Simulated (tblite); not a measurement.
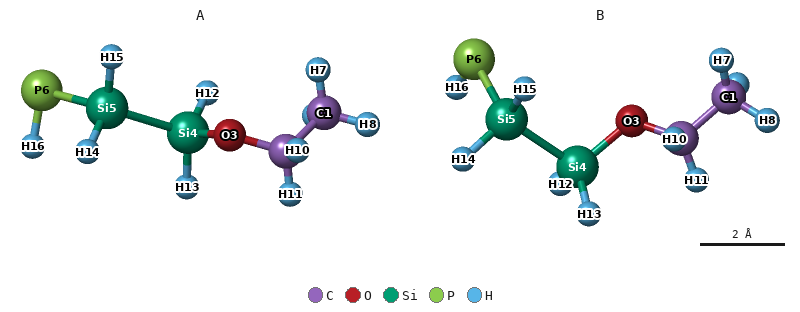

Two geometries of C2H10OPSi2 (multiplicity 2), drawn at one scale. One is the start of a relaxation, the other its converged end. Style: ball-and-stick. Shown at a tilt.

Method: tblite, GFN2-xTB geometry optimisation, gas phase. 

Which of the two is the end point?

Answer. Structure A is the relaxed one. Over 267 geometry steps the energy falls by 0.819 eV. An H atom moves most after the best rigid fit: 2.44 Å. By element the largest moves are H 2.44 Å, O 1.17 Å, P 1.10 Å, Si 0.91 Å, C 0.68 Å. Among the contacts that change: O–Si 1.708 → 1.616 Å, Si–Si 2.246 → 2.310 Å, P–Si 2.150 → 2.209 Å, C–H 1.130 → 1.086 Å. Among the angles between lasting bonds that change: C–O–Si 114.6° → 130.3°, Si–P–H 109.0° → 94.3°, Si–Si–H 106.2° → 115.7°. Among other motions, groups turn about C–O by about 110°, Si–Si by about 100°, O–Si by about 50°. Cost: 1.7 s on 1 thread of Arm Neoverse V2, on a shared host.
